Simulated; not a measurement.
**Pt(100) slab, 3 layers: phonon inputs changed**

Aim: a phonon run on Pt(100) slab, 3 layers at the usual settings, then tests of other inputs against it.

Method: DFT PBEsol, scalar-relativistic, plane waves, PAW; PAW set soft_1.

### 1. The structure

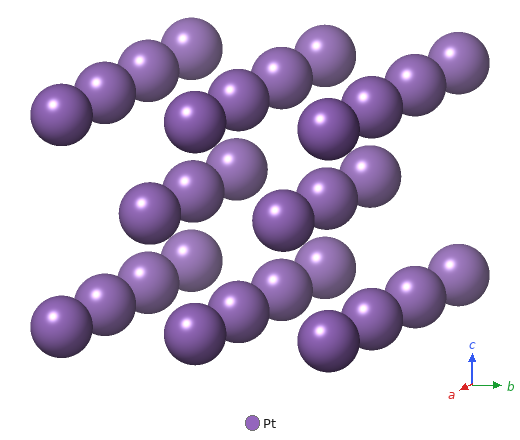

Start, viewed slightly off an axis; platinum purple. 3×2×1 cells are drawn. Some periodic images of atoms are drawn too.

The cell holds 3 atoms: 3 Pt. Its edges and angles: a = 2.655 Å, b = 2.655 Å, c = 31.640 Å, α = 90.0°, β = 90.0°, γ = 90.0°. It derives from Pt. Vacuum lies along c.

### 2. Modes at Γ

The cell comes from relaxations at this level that are not shown. The zone centre comes first: it holds the modes that light can see, as far as symmetry allows. No field response is asked, since the mesh shows no gap.

File input.yaml:

```yaml
crystal:
  lattice:
    - [1.877470903, 1.877470903, 0.0]
    - [-1.877470903, 1.877470903, 0.0]
    - [0.0, 0.0, 31.63998352]
  atoms:
    - { symbol: Pt, position: [0.0, 0.0, 0.2031478539] }
    - { symbol: Pt, position: [0.5, 0.5, 0.2673831987] }
    - { symbol: Pt, position: [0.0, 0.0, 0.3316185435] }
  periodic: [true, true, false]
kpoints:
  mp_grid: { grid: [16, 16, 1] }
hamiltonian:
  xc: pbesol
  pseudopotentials: { kind: paw, paw: { folder: soft_1 }, xc_functional: pbe }
scf:
  occupations: { method: methfessel_paxton, width: 0.2 }
output:
  eigenvalues: true
phonons:
  method: dfpt
```

Started as:

```
dft run input.yaml --threads 8 --pin off --max-ram 16384MiB --backend cpu --events-out ev --progress --plain --runs-dir out
```

Numbers of over 12 decimals in the logs are rounded to 6 here.

What it wrote:

```text
Warning: crystal.symmetry: narrowed to the stabiliser of the run's FFT grids — unitary ops 16 → 8. A phonons.method: dfpt run fills in the rows of the dynamical matrix that it does not solve by its symmetry operations, which is exact only for operations that map its FFT grids onto themselves: filled in by any other, the frequencies could depend on the order in which like atoms are typed, or, by more than the grids' own error, on where the crystal sits among the grids' points. Excluded: 8 operations. The run can therefore solve more perturbations, solve them on more k-points, or both, and cost more. [rest of the remark cut]
Engine: dft, aarch64-unknown-linux-gnu
Pseudopotentials: kind: paw
Pseudopotential: Pt, paw, valence charge 18, recommended cutoff 420 eV (normal), soft_1/Pt.paw
Functional definition: PBEsol
  exchange = pbesol_x
  correlation = pbesol_c
Crystal: 3 atoms, lattice volume = 223.055 Å³
Basis set: ecut = 420 eV, 4365 PW (Γ), exchange–correlation on 36×36×432 points (8 copies of the dense FFT grid, shifted against one another)
Bands: 33, of which v1, the nominal top of the filled ones, is band 27 counted from 1 (26 counted from 0)
Symmetry: 16 space group operations
k-points: 73 of 256 (irreducible under 2 space group operations, time reversal used)
Non-local potential: Pt, projectors of the file, l = 0: 3, l = 1: 2, l = 2: 2, l = 3: 1
PAW form: soft (Blöchl's): semilocal exchange-correlation on the pseudo side does not see the compensation charge
PAW frozen core: Pt, regenerated for the run's functional, and the local potential with it (the file was generated under x = pbe(κ = 0.804, μ = 0.219515), c = pbe(β = 0.066725))
PAW one-centre angular grid: Pt, 590 points (default); XC on 64 Gauss nodes
Initial density: superposition of atomic densities (neutral atoms: chi_scale 0, normalization atom)
Initial wavefunctions: pseudopotential atomic-orbital guess
Functional: x = pbesol(κ = 0.804, μ = 0.123457), c = pbesol(β = 0.046)
SCF iter   1: F=—  HF=-37155.349481 eV  |F-HF|=—  |Δ(HF+E_count)|=         —  Δρ=4.34e-2  dr2=4.67e0  ethr=3.10e-3  ⟨swp⟩=13.2  Hψ=18043  notcnv=0
preconditioner: auto → LDOS  [metal: Δε(μ)=0.013 eV  Ē_g=7.561 eV  σ=0.200 eV  W_gap=0.05  n_scr=20 (ndim 8)  ℏωp=13.6 eV  f_vac=0.747  D(μ)=5.12/eV (n_scr^D=20)  β→1.0]
SCF iter   2: F=—  HF=-37155.012930 eV  |F-HF|=—  |Δ(HF+E_count)|=   3.37e-1  S|Δr|=    0.00e0  Δρ=3.49e-2  dr2=2.65e0  ethr=3.10e-3  ⟨swp⟩=3.7  Hψ=7032  notcnv=0  defer=39
SCF iter   3: F=—  HF=-37154.146033 eV  |F-HF|=—  |Δ(HF+E_count)|=   8.67e-1  S|Δr|=    0.00e0  Δρ=5.60e-3  dr2=1.05e-1  ethr=3.10e-3  ⟨swp⟩=3.1  Hψ=6459  notcnv=0  defer=46
SCF iter   4: F=—  HF=-37154.147498 eV  |F-HF|=—  |Δ(HF+E_count)|=   1.47e-3  S|Δr|=    0.00e0  Δρ=2.55e-3  dr2=6.11e-2  ethr=1.94e-4  ⟨swp⟩=3.1  Hψ=5672  notcnv=0  defer=46
SCF iter   5: F=—  HF=-37154.143030 eV  |F-HF|=—  |Δ(HF+E_count)|=   4.47e-3  S|Δr|=    0.00e0  Δρ=1.64e-3  dr2=1.16e-2  ethr=1.13e-4  ⟨swp⟩=2.4  Hψ=3393  notcnv=0  defer=46
SCF iter   6: F=—  HF=-37154.143051 eV  |F-HF|=—  |Δ(HF+E_count)|=   2.10e-5  S|Δr|=    0.00e0  Δρ=7.72e-4  dr2=6.93e-4  ethr=2.16e-5  ⟨swp⟩=3.6  Hψ=5394  notcnv=0  defer=46
SCF iter   7: F=—  HF=-37154.142788 eV  |F-HF|=—  |Δ(HF+E_count)|=   2.64e-4  S|Δr|=    0.00e0  Δρ=2.81e-4  dr2=8.63e-5  ethr=1.28e-6  ⟨swp⟩=4.2  Hψ=6133  notcnv=0  defer=46
SCF iter   8: F=—  HF=-37154.142815 eV  |F-HF|=—  |Δ(HF+E_count)|=   2.71e-5  S|Δr|=    0.00e0  Δρ=1.60e-4  dr2=4.87e-5  ethr=1.60e-7  ⟨swp⟩=3.5  Hψ=5677  notcnv=0  defer=46
SCF iter   9: F=—  HF=-37154.142814 eV  |F-HF|=—  |Δ(HF+E_count)|=   7.26e-7  S|Δr|=    0.00e0  Δρ=5.69e-5  dr2=4.19e-6  ethr=9.02e-8  ⟨swp⟩=2.8  Hψ=5006  notcnv=0  defer=46
SCF iter  10: F=—  HF=-37154.143027 eV  |F-HF|=—  |Δ(HF+E_count)|=   2.13e-4  S|Δr|=    0.00e0  Δρ=1.41e-5  dr2=3.92e-7  ethr=7.76e-9  ⟨swp⟩=3.0  Hψ=5621  notcnv=0  defer=46
SCF iter  11: F=—  HF=-37154.143027 eV  |F-HF|=—  |Δ(HF+E_count)|=   5.75e-8  S|Δr|=    0.00e0  Δρ=7.09e-7  dr2=1.41e-9  ethr=7.25e-10  ⟨swp⟩=4.1  Hψ=6302  notcnv=0  defer=46
SCF iter  12: F=—  HF=-37154.143027 eV  |F-HF|=—  |Δ(HF+E_count)|=   4.35e-9  S|Δr|=    0.00e0  Δρ=2.58e-7  dr2=2.37e-10  ethr=2.61e-12  ⟨swp⟩=4.2  Hψ=6710  notcnv=0  defer=46
SCF iter  13: F=—  HF=-37154.143027 eV  |F-HF|=—  |Δ(HF+E_count)|=   1.89e-9  S|Δr|=    0.00e0  Δρ=7.95e-8  dr2=1.27e-11  ethr=1.00e-12  ⟨swp⟩=3.4  Hψ=4921  notcnv=0  defer=46
SCF iter  14: F=-37154.143027 eV  HF=-37154.143027 eV  |F-HF|=7.28e-12  |Δ(HF+E_count)|=  1.46e-11  S|Δr|=    0.00e0  Δρ=1.47e-8  dr2=9.90e-13  ethr=1.00e-12  ⟨swp⟩=24.6  Hψ=20778  notcnv=0
SCF 1 converged in 14 iterations: F = -37154.143027 eV  dr2 = 9.90e-13
  greatest PAW one-centre occupation: 1.000 electrons in one spin orbital (limit 2), on the Pt atom at site 1 (counted from 0), in its partial waves of l = 0
DFPT response loops at Γ: preconditioner auto → none (partly filled bands, converged f_vac=0.747); β = 0.50; Broyden in place of MSR1
SCF converged after 14 iterations
Stability not checked: this state was not tested for a lower state beside it, because cold or Methfessel-Paxton smearing, or corrected tetrahedra, fill the levels in a way that the test cannot read (fill_not_monotonic; see scf.lower_state_search)
Free energy (F): -37154.143027 eV
Harris-Foulkes:  -37154.143027 eV  (|F-HF|=7.28e-12)
Internal energy: -37154.142997 eV  (E = F + TS)
E sigma→0 (E₀):  -37154.143020 eV
Entropy (-TS):   -0.000031 eV (-0.010 meV/atom)
Fermi energy:    -5.902474 eV
--- Per-component energies (eV) ---
  E_band       = -1951.784977
  E_kinetic    = 1791.448085
  E_local      = -226729.300682  (includes V_loc(G=0)·N_el)
  E_nonlocal   = 622.722695
  E_hartree    = 112067.698006
  E_xc         = -691.250629
  E_vxc        = -810.237005  (∫ρ·V_xc dr)
  E_paw        = -28038.558708  (= ΣΔE_a)
  E_vpaw       = -961.817490  (= ΣTr[D̂ρ^β])
  E_aug_tail   = 0.003323  (compensation charges beyond the density's cutoff)
  E_ewald      = 103822.233819
  E_core_change = 0.861094  (= ΣΔE_core)
  E_smearing   = -0.000031  (= −TS)
  E_closure    = 0.000000  (closes the sum)
  Σ components = -37154.143027   (vs F -37154.143027, Δ=0.00e0)
--- Band table (eV; the first three rows and the last of 73) ---
  k-point 0: bands = [... 23 lower, -6.9827, -6.6131, -6.5246, -5.8257, -5.6282, -5.6282, -5.5402, -4.5457, ... 2 higher]
  k-point 1: bands = [... 23 lower, -7.1072, -6.5681, -6.1127, -6.0895, -5.9841, -5.6278, -5.5568, -3.9617, ... 2 higher]
  k-point 2: bands = [... 23 lower, -7.3866, -6.7140, -6.5333, -6.2688, -5.8406, -5.5112, -5.4717, -3.0038, ... 2 higher]
  k-point 72: bands = [... 23 lower, -6.0732, -4.7971, -4.2921, -4.2911, -1.7008, -1.7008, 1.8388, 1.8388, ... 2 higher]
--- Phonons (Γ-DFPT): 6 representative perturbations + reference, on 73 of 256 k-points (Σ response iterations 38) ---
  ASR residual: 1.296e-4 → 0.000e0 eV/Å²; symmetrization residual: 5.050e-5 eV/Å²
  The last average, over the group as it would stand without the narrowing to the FFT grids, took up to 3.887e-5 eV/Å² of the zone centre's force constants
  ASR residual per site (eV/Å²): 5.52e-5 1.30e-4 2.91e-5
  Γ frequencies (cm⁻¹): 0.00 0.00 0.00 48.53 48.53 103.47 105.01 105.01 169.13
  non-analytic LO–TO correction: not included (Born effective charges unavailable; polar crystals: no LO–TO splitting at Γ)
```

It took 68 s on 8 threads of Arm Neoverse V2, shared host; peak memory 1.7 GiB.

In the SCF lines HF is the Harris–Foulkes energy and dr2 the Hartree energy of the density residual, in eV; the loop may stop once dr2 is under the threshold and the program's other checks hold. Hψ counts applications of the Hamiltonian.

Numbers from this step:

| Quantity | Value |
| --- | --- |
| gap on the k-mesh | 0 eV |
| sum-rule residual before enforcement | 1.30e-4 eV/Å² |
| point group | 4/mmm |
| area per atom | 2.35 Å² |
| highest optical mode at the zone centre (no LO-TO term) | 169.1 cm⁻¹ |
| lowest optical zone-centre mode | 48.53 cm⁻¹ |

Patterns of degenerate modes are one choice out of their space. Modes at Γ:

| mode | frequency (cm⁻¹) | symmetry |
| --- | --- | --- |
| 1 | 0.0 | acoustic |
| 2 | 0.0 | acoustic |
| 3 | 0.0 | acoustic |
| 4 | 48.5 | Eg |
| 5 | 48.5 | Eg |
| 6 | 103.5 | A1g |
| 7 | 105.0 | Eu |
| 8 | 105.0 | Eu |
| 9 | 169.1 | A2u |

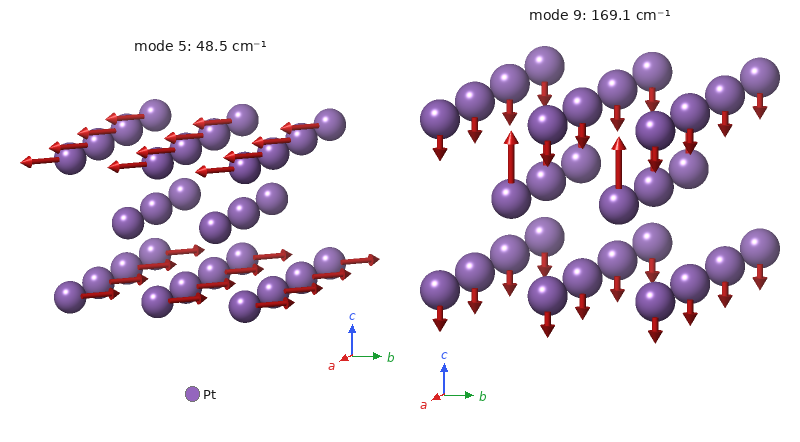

Displacement patterns of modes 5 and 9 at Γ; arrows are exaggerated. 3×2×1 cells are drawn. Some periodic images of atoms are drawn too.

Before it was imposed, the acoustic sum rule was missed by 1.3e-4 eV/Å². Small misses are needed for a sound result but don't prove that mesh and cutoff are converged. The lowest optical mode is real, 48.5 cm⁻¹.

### 3. Phonons on a q mesh

Stability and thermal properties need the whole zone. Linear response on a 4×4×1 q mesh gives force constants as far as a supercell of that size would.

Changes to input.yaml since step 2:

```diff
@@ -21 +21,6 @@
   method: dfpt
+  qmesh: [4, 4, 1]
+  temperatures: { t_max: 1000, t_step: 50 }
+  qpath:
+    path: [[0.0, 0.0, 0.0], [0.0, 0.5, 0.0], [0.5, 0.5, 0.0], [0.0, 0.0, 0.0]]
+    npoints: 10
```

What it wrote:

```text
[...]
Crystal: 3 atoms, lattice volume = 223.055 Å³
Basis set: ecut = 420 eV, 4365 PW (Γ), exchange–correlation on 36×36×432 points (8 copies of the dense FFT grid, shifted against one another)
Bands: 33, of which v1, the nominal top of the filled ones, is band 27 counted from 1 (26 counted from 0)
Symmetry: 16 space group operations
k-points: 45 of 256 (irreducible under 8 space group operations)
[...]
SCF iter   1: F=—  HF=-37155.349055 eV  |F-HF|=—  |Δ(HF+E_count)|=         —  Δρ=4.34e-2  dr2=4.68e0  ethr=3.10e-3  ⟨swp⟩=13.4  Hψ=11150  notcnv=0
[...]
SCF iter  14: F=-37154.143027 eV  HF=-37154.143027 eV  |F-HF|=1.46e-11  |Δ(HF+E_count)|=  8.73e-11  S|Δr|=    0.00e0  Δρ=1.60e-8  dr2=6.49e-13  ethr=1.00e-12  ⟨swp⟩=23.1  Hψ=12395  notcnv=0
SCF 1 converged in 14 iterations: F = -37154.143027 eV  dr2 = 6.49e-13
[...]
phonons: the bands overlap, so this run is a metal and interpolates without the dipole-dipole term. If the crystal is really an insulator or semiconductor, its LO-TO splitting is missing
NSCF: frozen V_eff on 45 k-points
[...]
DFPT response loops at q = (0, 0, 0) (fractional): preconditioner auto → none (partly filled bands, converged f_vac=0.747); β = 0.50; Broyden in place of MSR1
[...]
SCF converged after 14 iterations
[...]
Free energy (F): -37154.143027 eV
[...]
Internal energy: -37154.142997 eV  (E = F + TS)
E sigma→0 (E₀):  -37154.143020 eV
Entropy (-TS):   -0.000031 eV (-0.010 meV/atom)
Fermi energy:    -5.902474 eV
[...]
--- Band table (eV; the first three rows and the last of 45) ---
  k-point 0: bands = [... 23 lower, -6.9827, -6.6131, -6.5246, -5.8257, -5.6282, -5.6282, -5.5402, -4.5457, ... 2 higher]
  k-point 1: bands = [... 23 lower, -7.1072, -6.5681, -6.1127, -6.0895, -5.9841, -5.6278, -5.5568, -3.9617, ... 2 higher]
  k-point 2: bands = [... 23 lower, -7.3866, -6.7140, -6.5333, -6.2688, -5.8406, -5.5112, -5.4717, -3.0038, ... 2 higher]
  k-point 44: bands = [... 23 lower, -6.0732, -4.7971, -4.2921, -4.2911, -1.7008, -1.7008, 1.8388, 1.8388, ... 2 higher]
--- Phonons (Γ-DFPT): 6 representative perturbations + reference (Σ response iterations 32) ---
  ASR residual: 7.186e-5 → 0.000e0 eV/Å²; symmetrization residual: 7.892e-5 eV/Å²
[...]
ASR residual per site (eV/Å²): 7.19e-5 6.49e-5 3.27e-5
  Γ frequencies (cm⁻¹): 0.00 0.00 0.00 48.53 48.53 103.47 105.01 105.01 169.13
--- Phonons (arbitrary-q DFPT): 6 irreducible q on the 4×4×1 mesh ---
  q = [0.0000, 0.0000, 0.0000] (star 1, of the zone-centre solve; hermiticity 1.15e-5, symmetrization 7.26e-13, taken by the last average 1.43e-6): -0.00 -0.00 0.00 48.53 48.53 103.47 105.01 105.01 169.13
  q = [0.0000, 0.2500, 0.0000] (star 4, 6 solved perturbations in 1200 linear systems a pass and spin channel, the states on 256 of 256 k-point pairs; hermiticity 1.15e-5, symmetrization 5.74e-10, taken by the last average 1.67e-6): 25.96 41.20 55.83 70.23 100.03 101.99 123.64 160.20 162.64
[...]
q = [0.2500, 0.2500, 0.0000] (star 4, 9 solved perturbations on 136 of 256 k-point pairs; hermiticity 6.99e-6, symmetrization 1.25e-9, taken by the last average 1.25e-6): 56.64 73.84 98.72 103.04 112.09 119.23 144.27 154.18 164.23
[...]
sum rule: each row above includes the acoustic sum rule's correction from the zone centre's row sums; it moved no ω² by more than (0.32 cm⁻¹)²
  mesh force constants: q→R imaginary residual 1.87e-18; ASR residual 7.186e-5 → 0.000e0 eV/Å²; symmetrization residual 1.066e-14 eV/Å²
  interpolated dispersion: 31 rows × 9 modes
  density of states and harmonic sums: on the 24×24×1 q-mesh, interpolated from the force constants of a 4×4×1 supercell (no non-analytic term)
  largest difference from the sums on the solved wave vectors: F 5.83e-2 eV, S 7.56e-5 and C_V 1.74e-5 eV/K
  zero-point energy: 0.060564 eV/cell   skipped modes (ω ≤ 0): 9, of them read as no rigid motion or as one in doubt: 6 (4.340e-2 modes/cell left out, lowest -41.21 cm⁻¹)   left out of the sums: 5.40e-3 of the cell's modes: C_V's classical limit lies that fraction below 3 k_B per atom; for a crystal, a wire or a layer, F and S can be off by more, and a phonons.interpolated_qmesh denser along its periods is the remedy for the sampling
```

Wall time 9.7 min (8 threads); peak memory 3.7 GiB; 75 min of CPU time.

Numbers from this step:

| Item | Value |
| --- | --- |
| sum-rule residual before enforcement | 7.19e-5 eV/Å² |
| lowest frequency on the path | -41.21 cm⁻¹ |
| highest frequency on the path or at a solved wavevector | 207.9 cm⁻¹ |
| lowest mode on the q mesh (acoustic modes at Γ apart) | -41.21 cm⁻¹ |

Frequencies (cm⁻¹) solved at each irreducible wavevector; negative means imaginary. Frequencies by wavevector, by row:

| q in reciprocal lattice units | star | mode 1 | mode 2 | mode 3 | mode 4 | mode 5 | mode 6 | mode 7 | mode 8 | mode 9 |
| --- | --- | --- | --- | --- | --- | --- | --- | --- | --- | --- |
| 0 0 0 | 1 | 0 | 0 | 0 | 48.5 | 48.5 | 103.5 | 105 | 105 | 169.1 |
| 0 0.25 0 | 4 | 26 | 41.2 | 55.8 | 70.2 | 100 | 102 | 123.6 | 160.2 | 162.6 |
| 0 -0.5 0 | 2 | 36 | 48.7 | 74.4 | 76.2 | 88.8 | 91.5 | 161 | 180.5 | 207.7 |
| 0.25 0.25 0 | 4 | 56.6 | 73.8 | 98.7 | 103 | 112.1 | 119.2 | 144.3 | 154.2 | 164.2 |
| 0.25 -0.5 0 | 4 | 52.9 | 77.5 | 100 | 103.4 | 109.8 | 127.6 | 165 | 166.9 | 205 |
| -0.5 -0.5 0 | 1 | -41.2 | 60.1 | 103.7 | 141.9 | 141.9 | 152.2 | 152.2 | 193.4 | 193.4 |

Symmetry leaves 6 wavevectors to solve. The lowest mode among them, the acoustic zeros apart, lies at q = (-0.5, -0.5, 0) and is imaginary, 41.2i cm⁻¹, so the energy falls along it.

(Part 1 of 2 ends here.)

[Logs are printed without paths, hosts, clocks, repeated set-up lines and the standing remarks that a program may print on its own settings, such as how far it seeks lower states.]

[Hosts, paths, dates, database ids (printed as entryN), source tags and the programs' standing remarks are cut or masked in the printed files.]
